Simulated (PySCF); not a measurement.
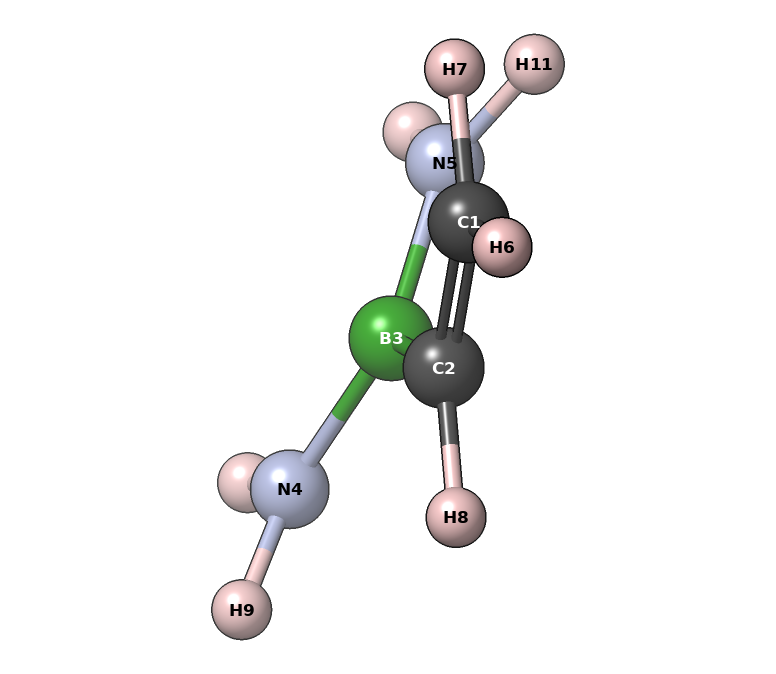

B3 lies behind C2. The molecule seen a little off the C2–B3 bond, C2 in front. Atoms fade into the background with distance from the viewer. The computed structure is the end point of a PBE0-D3(BJ)/def2-SVP optimisation. No frequency run is at hand to confirm it as a minimum.

Q: What is the torsion angle C1–C2–B3–N4? The sign is positive where the front bond must turn clockwise to cover the back bond.

A: −153°, antiperiplanar (anti).

Timing: the PBE0-D3(BJ)/def2-SVP geometry optimisation behind this (12 atoms in its input) needed 34 s of wall time on one thread of Arm Neoverse V1, with a peak memory of 0.43 GiB. The host was shared with other jobs, which can slow a run.
